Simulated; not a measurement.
# Yb: geometry relaxation (part 1 of 2)

- system: Yb (slab, 2 atoms in the cell)
- method: DFT, PBEsol, PAW with the program's default frozen-core files, scalar-relativistic, no spin polarisation

It belongs to a series of runs on one base structure; here: atoms relaxed, PAW files.

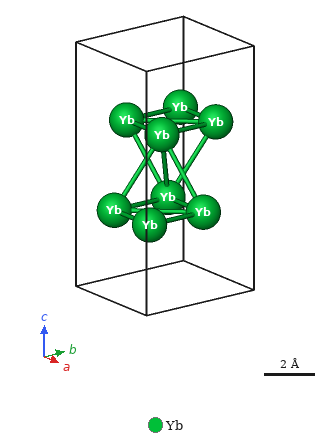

Figure 1. The structure as given in the input (ball-and-stick view of the 2 × 2 repeat of the cell, with the vacuum cut short, seen slightly off an axis). An atom can appear more than once, as a periodic image.

Key numbers

```tsv
quantity	value
outcome	converged
electrons treated	48
free energy	−27352.0455 eV
Fermi energy	1.890 eV
final volume	210.61 Å³
largest force (length of the vector) at the end	0.008 eV/Å
hardware	2 threads of Intel Xeon @ 2.50GHz (Skylake/Cascade Lake), 32 GiB of memory available, shared host
wall time	42 s (CPU time 81 s)
peak memory	0.53 GiB
```

Notes

Warnings of the run: the SCF threshold is looser than advised for the printed stress.

Input file
```yaml
crystal:
  lattice:
    - [3.5845926284, 0.0, 0.0]
    - [-1.7922963142, 3.1043482784, 0.0]
    - [0.0, 0.0, 18.9268]
  atoms:
    - { symbol: Yb, position: [0.833333333, 0.166666667, 0.4226808644] }
    - { symbol: Yb, position: [0.166666667, 0.833333333, 0.5773191356] }
kpoints:
  mp_grid: { grid: [12, 12, 1] }
scf:
  occupations: { method: fermi_dirac, width: 0.08 }
hamiltonian:
  xc: pbesol
  pseudopotentials: { kind: paw }
output:
  forces: true
  stress: true
  eigenvalues: true
relax:
  f_tol: 0.01
  max_steps: 40
efield:
  axis: 3
  amplitude: 0
  dipole_correction: true
```

Launch command:
```bash
dft run input.yaml --threads 2 --pin off --max-ram 6144MiB --backend cpu --events-out ev --progress --plain --runs-dir out
```

What the program printed
```
Warning: output.stress: scf.convergence.dr2_threshold = 1e-7 eV (the SCF's general default) is looser than the 2e-10 eV advised for a printed stress (1e-10 eV for each atom of the cell: 2). What an SCF threshold leaves in a stress goes as its square root, and in the free energy as the threshold itself, and one threshold admits the most on a small cell: of the crystals measured, under no hybrid functional and no lock of the moments, on runs that ended without the residual-converged pass, on stresses that held no estimate of that error, the worst erred by over 100 MPa in a component at 1e-7 eV an atom and by under 5 at 1e-10. Every solve of this run answers to scf.convergence.dr2_threshold, and the tensor of one is reported: a single SCF on the reported geometry and on this run's grids (its basis.xc_grid and basis.ecutrho_ratio typed), with scf.convergence.dr2_threshold at 2e-10 eV or tighter, prints it and tightens no other solve. Else set scf.convergence.dr2_threshold to 2e-10 eV or tighter. The threshold is an SCF's pass mark: one that does not reach it within its budget of iterations ends unconverged, or closes short of it on a stop that the run arms, and scf.convergence.dr2_threshold's page says what that costs each kind of run
band count auto-derived: 30 (N_el = 48.0; filled up to band 24; 29 by the electrons, moments and atoms)
Engine: dft, x86_64-unknown-linux-gnu
Pseudopotentials: kind: paw
Pseudopotential: Yb, paw, valence charge 24, recommended cutoff 420 eV (normal), Yb.paw
Functional definition: PBEsol
  exchange = pbesol_x
  correlation = pbesol_c
Crystal: 2 atoms, lattice volume = 210.614 Å³
Basis set: ecut = 420 eV, 4053 PW (Γ), exchange–correlation on 48×48×256 points (8 copies of the dense FFT grid, shifted against one another)
Bands: 30, of which v1, the nominal top of the filled ones, is band 24 counted from 1 (23 counted from 0)
Symmetry: 6 space group operations
k-points: 19 of 144 (time reversal used)
Non-local potential: Yb, projectors of the file, l = 0: 3, l = 1: 2, l = 2: 2, l = 3: 3
PAW form: soft (Blöchl's): semilocal exchange-correlation on the pseudo side does not see the compensation charge
PAW frozen core: Yb, regenerated for the run's functional, and the local potential with it (the file was generated under x = pbe(κ = 0.804, μ = 0.2195149727645171), c = pbe(β = 0.06672455060314922))
PAW one-centre angular grid: Yb, 590 points (default); XC on 64 Gauss nodes
Initial density: superposition of atomic densities (neutral atoms: chi_scale 0, normalization atom), corrected by the library's trained network
Initial wavefunctions: pseudopotential atomic-orbital guess
Functional: x = pbesol(κ = 0.804, μ = 0.12345679012345678), c = pbesol(β = 0.046)
SCF iter   1: F=—  HF=-27352.050291 eV  |F-HF|=—  |Δ(HF+E_count)|=         —  Δρ=5.96e-3  dr2=8.63e-2  ethr=1.77e-3  p=0.000 e·Å  D=5.18e-14 V/Å  ΔV_dip=-0.00 eV  dr2_dipole=2.54e-8  V_vac-E_F(+/−)=3.03/3.03 eV  ⟨swp⟩=7.4  Hψ=2614  notcnv=0
efield: sawtooth ramp at fractional position 0.9500 (placed from the atoms, in the widest stretch of the axis that holds none; the zero of the levels goes with the place), width 0.1000; the density the first Hamiltonian is built on has a dipole p = 0.000 e·Å; the dipole correction subtracts the counter field D = 5.18e-14 V/Å, which shifts the + side's vacuum level by -0.00 eV against the − side's; the planar-averaged density in the ramp window peaks in size at 5.7e-5 e/Å³
preconditioner: auto → LDOS  [metal: Δε(μ)=0.149 eV  Ē_g=8.773 eV  σ=0.080 eV  W_gap=0.43  n_scr=42 (ndim 8)  ℏωp=17.0 eV  f_vac=0.617  D(μ)=2.78/eV (n_scr^D=8)  β→1.0]
SCF iter   2: F=—  HF=-27352.414227 eV  |F-HF|=—  |Δ(HF+E_count)|=   3.64e-1  Δρ=7.30e-2  dr2=9.62e0  ethr=1.80e-4  p=0.000 e·Å  D=8.16e-6 V/Å  ΔV_dip=-0.00 eV  dr2_dipole=2.51e-7  V_vac-E_F(+/−)=2.70/2.70 eV  ⟨swp⟩=3.3  Hψ=1539  notcnv=0  recentre
SCF iter   3: F=—  HF=-27352.046184 eV  |F-HF|=—  |Δ(HF+E_count)|=   3.68e-1  Δρ=5.85e-3  dr2=7.83e-2  ethr=1.80e-4  p=0.000 e·Å  D=2.68e-7 V/Å  ΔV_dip=-0.00 eV  dr2_dipole=3.25e-9  V_vac-E_F(+/−)=3.03/3.03 eV  ⟨swp⟩=3.1  Hψ=1359  notcnv=0
SCF iter   4: F=—  HF=-27352.041893 eV  |F-HF|=—  |Δ(HF+E_count)|=   4.29e-3  Δρ=3.88e-3  dr2=4.27e-2  ethr=1.63e-4  p=0.000 e·Å  D=5.42e-9 V/Å  ΔV_dip=-0.00 eV  dr2_dipole=1.50e-10  V_vac-E_F(+/−)=3.02/3.02 eV  ⟨swp⟩=1.1  Hψ=724  notcnv=0
SCF iter   5: F=—  HF=-27352.039095 eV  |F-HF|=—  |Δ(HF+E_count)|=   2.80e-3  Δρ=2.84e-3  dr2=2.64e-2  ethr=8.90e-5  p=0.000 e·Å  D=6.70e-7 V/Å  ΔV_dip=-0.00 eV  dr2_dipole=7.22e-10  V_vac-E_F(+/−)=3.02/3.02 eV  ⟨swp⟩=1.1  Hψ=572  notcnv=0
SCF iter   6: F=—  HF=-27352.035293 eV  |F-HF|=—  |Δ(HF+E_count)|=   3.80e-3  Δρ=1.84e-3  dr2=9.67e-3  ethr=5.50e-5  p=0.000 e·Å  D=6.18e-7 V/Å  ΔV_dip=-0.00 eV  dr2_dipole=8.12e-9  V_vac-E_F(+/−)=3.00/3.00 eV  ⟨swp⟩=1.4  Hψ=601  notcnv=0
SCF iter   7: F=—  HF=-27352.036328 eV  |F-HF|=—  |Δ(HF+E_count)|=   1.03e-3  Δρ=2.92e-3  dr2=1.98e-2  ethr=2.01e-5  p=-0.000 e·Å  D=-7.06e-7 V/Å  ΔV_dip=0.00 eV  dr2_dipole=3.41e-9  V_vac-E_F(+/−)=3.01/3.01 eV  ⟨swp⟩=1.2  Hψ=574  notcnv=0
SCF iter   8: F=—  HF=-27352.041929 eV  |F-HF|=—  |Δ(HF+E_count)|=   5.60e-3  Δρ=5.96e-3  dr2=7.09e-2  ethr=2.01e-5  p=-0.000 e·Å  D=-4.16e-6 V/Å  ΔV_dip=0.00 eV  dr2_dipole=3.41e-9  V_vac-E_F(+/−)=3.02/3.02 eV  ⟨swp⟩=2.3  Hψ=873  notcnv=0  recentre
SCF iter   9: F=—  HF=-27352.041025 eV  |F-HF|=—  |Δ(HF+E_count)|=   9.04e-4  Δρ=5.71e-3  dr2=6.49e-2  ethr=2.01e-5  p=-0.000 e·Å  D=-4.09e-6 V/Å  ΔV_dip=0.00 eV  dr2_dipole=2.06e-8  V_vac-E_F(+/−)=3.02/3.02 eV  ⟨swp⟩=1.0  Hψ=570  notcnv=0
SCF iter  10: F=—  HF=-27352.035106 eV  |F-HF|=—  |Δ(HF+E_count)|=   5.92e-3  Δρ=6.32e-4  dr2=1.11e-3  ethr=2.01e-5  p=0.000 e·Å  D=9.76e-7 V/Å  ΔV_dip=-0.00 eV  dr2_dipole=2.97e-7  V_vac-E_F(+/−)=2.99/2.99 eV  ⟨swp⟩=3.0  Hψ=1079  notcnv=0
SCF iter  11: F=—  HF=-27352.034615 eV  |F-HF|=—  |Δ(HF+E_count)|=   4.91e-4  Δρ=4.95e-4  dr2=5.91e-4  ethr=2.32e-6  p=-0.000 e·Å  D=-7.53e-7 V/Å  ΔV_dip=0.00 eV  dr2_dipole=4.36e-13  V_vac-E_F(+/−)=2.98/2.98 eV  ⟨swp⟩=2.1  Hψ=1085  notcnv=0
SCF iter  12: F=—  HF=-27352.034714 eV  |F-HF|=—  |Δ(HF+E_count)|=   9.85e-5  Δρ=8.25e-4  dr2=1.63e-3  ethr=1.23e-6  p=-0.000 e·Å  D=-1.15e-6 V/Å  ΔV_dip=0.00 eV  dr2_dipole=1.78e-9  V_vac-E_F(+/−)=2.95/2.96 eV  ⟨swp⟩=2.1  Hψ=946  notcnv=0  recentre
SCF iter  13: F=—  HF=-27352.034585 eV  |F-HF|=—  |Δ(HF+E_count)|=   1.29e-4  Δρ=1.07e-4  dr2=3.98e-5  ethr=1.23e-6  p=-0.000 e·Å  D=-4.48e-7 V/Å  ΔV_dip=0.00 eV  dr2_dipole=3.52e-8  V_vac-E_F(+/−)=2.92/2.92 eV  ⟨swp⟩=2.2  Hψ=873  notcnv=0
SCF iter  14: F=—  HF=-27352.034598 eV  |F-HF|=—  |Δ(HF+E_count)|=   1.29e-5  Δρ=1.10e-4  dr2=2.87e-5  ethr=8.29e-8  p=-0.000 e·Å  D=-4.22e-6 V/Å  ΔV_dip=0.00 eV  dr2_dipole=4.21e-7  V_vac-E_F(+/−)=2.90/2.90 eV  ⟨swp⟩=2.1  Hψ=915  notcnv=0
SCF iter  15: F=—  HF=-27352.034608 eV  |F-HF|=—  |Δ(HF+E_count)|=   9.84e-6  Δρ=2.40e-4  dr2=1.34e-4  ethr=5.99e-8  p=0.000 e·Å  D=1.45e-5 V/Å  ΔV_dip=-0.00 eV  dr2_dipole=6.14e-6  V_vac-E_F(+/−)=2.90/2.90 eV  ⟨swp⟩=2.0  Hψ=853  notcnv=0  recentre
SCF iter  16: F=—  HF=-27352.034600 eV  |F-HF|=—  |Δ(HF+E_count)|=   7.98e-6  Δρ=3.99e-5  dr2=3.39e-6  ethr=5.99e-8  p=-0.000 e·Å  D=-1.81e-6 V/Å  ΔV_dip=0.00 eV  dr2_dipole=6.07e-8  V_vac-E_F(+/−)=2.90/2.90 eV  ⟨swp⟩=2.0  Hψ=835  notcnv=0
SCF iter  17: F=-27352.034600 eV  HF=-27352.034600 eV  |F-HF|=3.11e-7  |Δ(HF+E_count)|=   7.85e-7  Δρ=1.38e-5  dr2=4.04e-7  ethr=5.21e-9  p=-0.000 e·Å  D=-7.40e-7 V/Å  ΔV_dip=0.00 eV  dr2_dipole=1.01e-8  V_vac-E_F(+/−)=2.89/2.89 eV  ⟨swp⟩=8.2  Hψ=3005  notcnv=0
SCF 1 converged in 17 iterations: F = -27352.034600 eV  dr2 = 4.04e-7
  greatest PAW one-centre occupation: 0.997 electrons in one spin orbital (limit 2), on the Yb atom at site 1 (counted from 0), in its partial waves of l = 0
relax step   1: F+E_penalty+E_count = -27352.03460015 eV  Δ(F+E_penalty+E_count) = +0.000e0 eV  max|allowed force component| = 1.667e-1 eV/Å  Δτ_max = 0.0000 Å  (17 SCF iters, dr2 threshold 2.50e-6 eV, accepted)
Initial density: handed on by an earlier stage of this run
Initial wavefunctions: those handed on with the density
iter 1 solved again at ethr=2.38e-4 eV; its pass at ethr=3.10e-3 eV (dr2=1.14e-1 eV) is discarded
SCF iter   1: F=—  HF=-27352.058623 eV  |F-HF|=—  |Δ(HF+E_count)|=         —  Δρ=3.85e-3  dr2=1.14e-1  ethr=2.38e-4  p=-0.000 e·Å  D=-7.40e-7 V/Å  ΔV_dip=0.00 eV  dr2_dipole=8.35e-9  V_vac-E_F(+/−)=2.91/2.91 eV  ⟨swp⟩=1.1  Hψ=1811  notcnv=0
efield: sawtooth ramp at fractional position 0.9500 (handed on by an earlier solve), width 0.1000; the density the first Hamiltonian is built on has a dipole p = -0.000 e·Å; the dipole correction subtracts the counter field D = -7.40e-7 V/Å, which shifts the + side's vacuum level by +0.00 eV against the − side's; the planar-averaged density in the ramp window peaks in size at 6.0e-6 e/Å³
preconditioner: auto → LDOS  [metal: Δε(μ)=0.156 eV  Ē_g=8.714 eV  σ=0.080 eV  W_gap=0.43  n_scr=42 (ndim 8)  ℏωp=17.0 eV  f_vac=0.632  D(μ)=3.22/eV (n_scr^D=10)  β→1.0]
SCF iter   2: F=—  HF=-27352.101366 eV  |F-HF|=—  |Δ(HF+E_count)|=   4.27e-2  Δρ=1.21e-2  dr2=3.78e-1  ethr=2.37e-4  p=0.000 e·Å  D=1.68e-6 V/Å  ΔV_dip=-0.00 eV  dr2_dipole=8.19e-9  V_vac-E_F(+/−)=2.82/2.82 eV  ⟨swp⟩=4.7  Hψ=1344  notcnv=0  recentre
SCF iter   3: F=—  HF=-27352.057843 eV  |F-HF|=—  |Δ(HF+E_count)|=   4.35e-2  Δρ=9.61e-3  dr2=1.61e-1  ethr=2.37e-4  p=0.000 e·Å  D=1.60e-6 V/Å  ΔV_dip=-0.00 eV  dr2_dipole=6.93e-10  V_vac-E_F(+/−)=2.81/2.81 eV  ⟨swp⟩=3.7  Hψ=1319  notcnv=0  defer=1
SCF iter   4: F=—  HF=-27352.045099 eV  |F-HF|=—  |Δ(HF+E_count)|=   1.27e-2  Δρ=1.12e-3  dr2=4.30e-3  ethr=2.37e-4  p=0.000 e·Å  D=3.99e-7 V/Å  ΔV_dip=-0.00 eV  dr2_dipole=4.27e-10  V_vac-E_F(+/−)=2.86/2.86 eV  ⟨swp⟩=2.6  Hψ=884  notcnv=0
SCF iter   5: F=—  HF=-27352.044809 eV  |F-HF|=—  |Δ(HF+E_count)|=   2.91e-4  Δρ=3.61e-4  dr2=2.72e-4  ethr=8.97e-6  p=0.000 e·Å  D=7.05e-7 V/Å  ΔV_dip=-0.00 eV  dr2_dipole=1.76e-9  V_vac-E_F(+/−)=2.83/2.83 eV  ⟨swp⟩=2.3  Hψ=1032  notcnv=0
SCF iter   6: F=—  HF=-27352.044803 eV  |F-HF|=—  |Δ(HF+E_count)|=   5.50e-6  Δρ=9.21e-5  dr2=1.70e-5  ethr=5.66e-7  p=-0.000 e·Å  D=-3.62e-7 V/Å  ΔV_dip=0.00 eV  dr2_dipole=2.14e-8  V_vac-E_F(+/−)=2.83/2.83 eV  ⟨swp⟩=2.2  Hψ=987  notcnv=0
SCF iter   7: F=—  HF=-27352.044816 eV  |F-HF|=—  |Δ(HF+E_count)|=   1.30e-5  Δρ=8.84e-5  dr2=1.77e-5  ethr=3.55e-8  p=0.000 e·Å  D=4.76e-6 V/Å  ΔV_dip=-0.00 eV  dr2_dipole=7.17e-7  V_vac-E_F(+/−)=2.83/2.83 eV  ⟨swp⟩=2.2  Hψ=922  notcnv=0
SCF iter   8: F=—  HF=-27352.044816 eV  |F-HF|=—  |Δ(HF+E_count)|=   1.32e-7  Δρ=4.27e-5  dr2=3.87e-6  ethr=3.55e-8  p=-0.000 e·Å  D=-2.04e-6 V/Å  ΔV_dip=0.00 eV  dr2_dipole=1.29e-7  V_vac-E_F(+/−)=2.83/2.83 eV  ⟨swp⟩=2.1  Hψ=861  notcnv=0
SCF iter   9: F=-27352.044815 eV  HF=-27352.044816 eV  |F-HF|=1.12e-6  |Δ(HF+E_count)|=   6.26e-8  Δρ=2.17e-5  dr2=9.03e-7  ethr=3.62e-9  p=-0.000 e·Å  D=-5.06e-7 V/Å  ΔV_dip=0.00 eV  dr2_dipole=7.87e-9  V_vac-E_F(+/−)=2.83/2.83 eV  ⟨swp⟩=8.6  Hψ=2997  notcnv=0
SCF 2 converged in 9 iterations: F = -27352.044815 eV  dr2 = 9.03e-7
relax step   2: F+E_penalty+E_count = -27352.04481520 eV  Δ(F+E_penalty+E_count) = -1.022e-2 eV  max|allowed force component| = 4.599e-2 eV/Å  Δτ_max = 0.0468 Å  (9 SCF iters, dr2 threshold 1.74e-6 eV, accepted)
```
